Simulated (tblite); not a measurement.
Run report: C₁₀H₃₀Hg₄S₆ (charge −2), frequency calculation

The run: frequency calculation of C₁₀H₃₀Hg₄S₆, charge −2. Method and program: GFN2-xTB harmonic vibrations, gas phase (tblite 0.8.0).

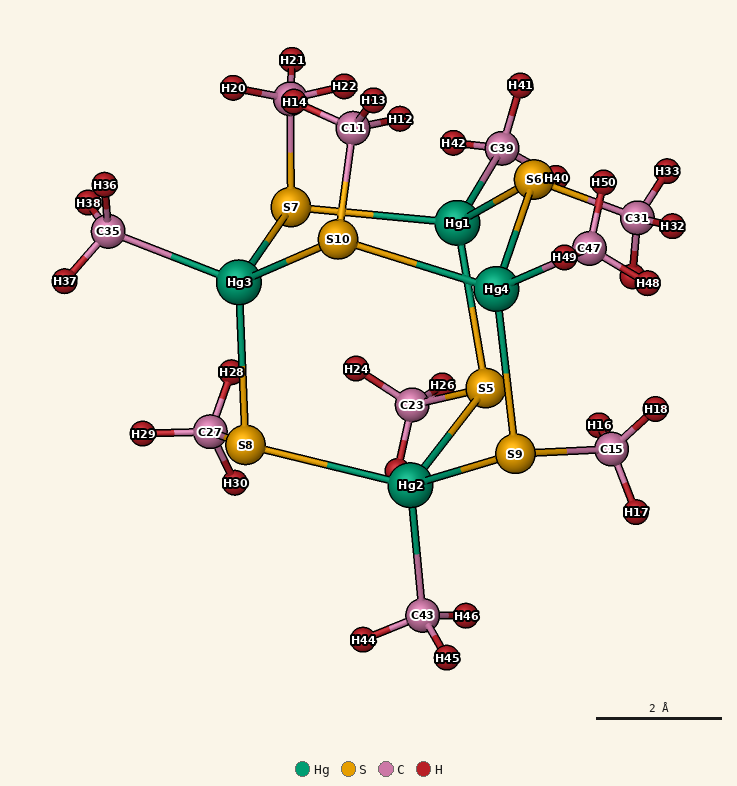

Figure 1. The structure as given in the input (ball-and-stick view, seen at a tilt; atoms are numbered from 1 in the order of the input). Sticks mark near contacts.

## Input
```
{"job": {"kind": "ir", "xc": "GFN2-xTB", "basis": "xTB"}, "charge": -2, "multiplicity": 1}
Hg     1.304432     1.311050     1.260683
Hg    -1.940304    -1.940317     1.185617
Hg     1.170885    -1.953225    -1.947146
Hg    -1.986449     1.185207    -1.925817
S     -0.547608    -0.044261     2.711179
S     -0.074065     2.742156    -0.580245
S      2.734495    -0.575407    -0.070032
S     -0.267420    -3.555573    -0.298600
S     -3.573699    -0.284982    -0.224037
S     -0.315145    -0.251969    -3.506051
C      0.902461     1.070930    -3.838878
H      0.983566     1.735251    -2.981862
H      0.547650     1.626091    -4.704565
H      1.863309     0.609304    -4.055443
C     -3.869769     0.933372     1.108262
H     -2.998329     1.006033     1.754624
H     -4.726258     0.585328     1.681876
H     -4.088500     1.896828     0.652969
C      3.624571     0.539051    -1.205799
H      3.960722    -0.044108    -2.060718
H      4.478759     0.946011    -0.668364
H      2.968511     1.343446    -1.529223
C      0.608078    -1.147307     3.591728
H      1.405486    -1.464736     2.923570
H      0.048643    -2.008748     3.951363
H      1.022431    -0.590093     4.430071
C      1.058627    -3.882895     0.917864
H      1.711240    -3.017659     1.005522
H      1.626991    -4.737374     0.556850
H      0.598350    -4.114589     1.875899
C     -1.171328     3.617174     0.584258
H     -2.035508     3.977916     0.030178
H     -0.613995     4.454339     1.000084
H     -1.483890     2.944896     1.379739
C      2.748401    -3.038970    -3.158083
H      2.878380    -2.591687    -4.145301
H      2.473401    -4.086034    -3.295014
H      3.708507    -3.008107    -2.638623
C      2.616343     2.600723     2.579513
H      2.068158     2.952716     3.455700
H      2.980804     3.477542     2.040752
H      3.485450     2.042648     2.933337
C     -3.019695    -3.142067     2.769056
H     -2.582260    -4.134193     2.892647
H     -4.070196    -3.266931     2.502308
H     -2.974458    -2.625010     3.729631
C     -3.163057     2.776553    -3.023215
H     -4.008165     3.136266    -2.433334
H     -3.550749     2.392128    -3.967715
H     -2.514522     3.626941    -3.243087
```

The first line tells a small driver script what to run in tblite; the rest is the geometry in Å.

Launched with:
```bash
OMP_NUM_THREADS=2 python <driver script> task.json out
```

## Log
```
mode    cm-1     km/mol
  1      11.6      0.42
  2      13.5      0.30
  3      24.9      0.09
  4      25.1      0.08
  5      29.7      0.16
  6      31.6      0.15
  7      32.0      0.11
  8      32.5      0.10
  9      38.2      0.23
 10      40.7      0.17
 11      44.7      0.12
 12      45.7      0.36
 13      45.8      0.46
 14      46.8      0.53
 15      48.3      0.32
 16      48.9      0.61
 17      50.0      0.59
 18      54.5      0.07
 19      57.2      0.05
 20      57.7      0.14
 21      61.3      2.91
 22      66.0      3.00
 23      66.8      2.76
 24      69.4      0.33
 25      81.2      0.32
 26      82.2      0.42
 27      83.4      0.45
 28      89.1      0.72
 29      92.0      0.18
 30      93.1      0.27
 31     100.6      0.00
 32     100.8      4.79
 33     102.8      0.32
 34     104.1      0.13
 35     108.1     12.92
 36     108.2     13.43
 37     118.5     22.60
 38     123.9     13.27
 39     124.3      8.99
 40     124.8     15.13
 41     131.5     27.89
 42     132.1     24.31
 43     142.3      8.84
 44     143.1     13.43
 45     146.0     22.03
 46     151.9      0.20
 47     156.7      9.82
 48     158.2     12.55
 49     165.7      5.60
 50     166.7      6.79
 51     173.8      2.17
 52     191.0    132.10
 53     191.8    131.31
 54     192.4    134.67
 55     300.2     72.54
 56     300.9     69.64
 57     301.8     74.92
 58     304.8      3.97
 59     597.1     31.18
 60     597.5     22.76
 61     599.9     25.60
 62     603.0     61.90
 63     604.0     62.52
 64     609.4     77.44
 65     610.1    100.24
 66     610.9    113.34
 67     711.1      3.30
 68     711.9      3.03
 69     714.3     10.34
 70     718.4      6.48
 71     719.4      7.04
 72     720.5      7.18
 73     946.7      1.71
 74     947.0      1.33
 75     947.1      2.54
 76     950.9      2.76
 77     951.2      2.47
 78     951.9      1.08
 79     955.2      1.45
 80     955.5      2.89
 81     956.0      1.93
 82     957.5      1.82
 83     957.7      1.74
 84     958.1      1.63
 85    1210.9     26.83
 86    1211.8     27.49
 87    1212.6     12.77
 88    1227.1     17.17
 89    1309.1      3.99
 90    1309.3      2.96
 91    1309.6      2.16
 92    1314.4     19.82
 93    1315.8     21.51
 94    1316.0     21.56
 95    1451.0      1.61
 96    1451.4      0.71
 97    1451.6      0.71
 98    1461.2      0.14
 99    1461.4      0.05
100    1461.6      0.42
101    1466.5      0.22
102    1467.3      0.10
103    1467.5      0.03
104    1469.2      2.84
105    1469.3      2.30
106    1469.6      1.83
107    1500.1      0.14
108    1501.2      0.05
109    1501.4      0.12
110    1502.3      0.19
111    1503.3      0.07
112    1504.7      0.05
113    1510.6      0.01
114    1510.8      0.01
115    2960.0     19.84
116    2960.5     77.19
117    2961.0     67.20
118    2962.1     48.07
119    2962.7     63.37
120    2963.1     53.24
121    2963.7     72.69
122    2964.6     28.23
123    2966.7     54.21
124    2968.2     55.13
125    2970.2     34.94
126    2970.5     74.36
127    2992.9     12.08
128    2994.3     29.97
129    2995.1      2.48
130    2995.2      5.63
131    2996.4     37.82
132    2997.4     18.83
133    2997.7     44.78
134    2998.4     32.84
135    2999.1     20.28
136    2999.8      9.73
137    3001.6     20.41
138    3002.4     23.55
139    3002.6     18.43
140    3002.7      0.25
141    3004.2      2.15
142    3006.1      4.95
143    3006.8      4.86
144    3007.0      4.54
```

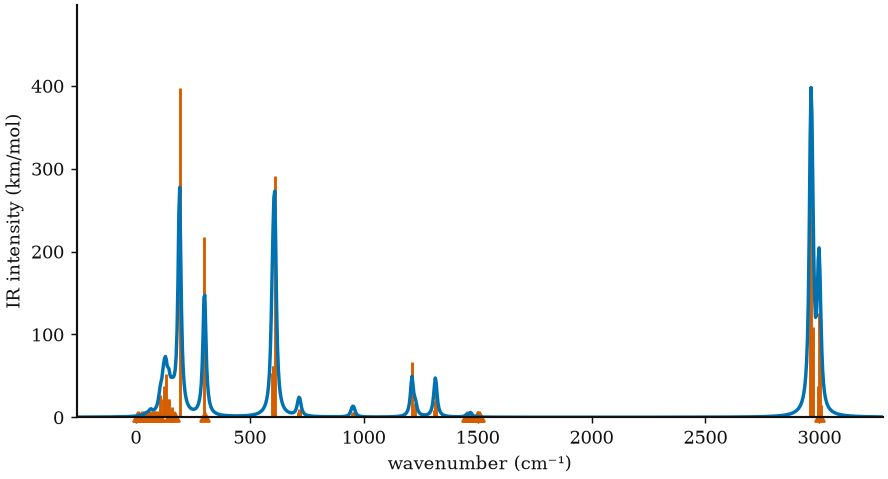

Figure 2. Harmonic infrared spectrum, unscaled: sticks (degenerate modes added up, dark ones marked on the axis) with a Lorentzian envelope of 16 cm⁻¹ full width, scaled to the tallest stick. 144 modes from 12 to 3007 cm⁻¹, none imaginary. The strongest line is at 192 cm⁻¹ (398 km/mol).

## Results in brief

| quantity | value |
| --- | --- |
| outcome | converged |
| total energy | −1629.5789 eV |
| zero-point energy | 226.7090 kcal/mol |
| hardware | 2 CPU threads, shared host |
| wall time | 21 s (CPU time 24 s) |
| peak memory | 0.16 GiB |

Hardware used: 2 threads of AMD EPYC 7B13. The machine was shared with other jobs.
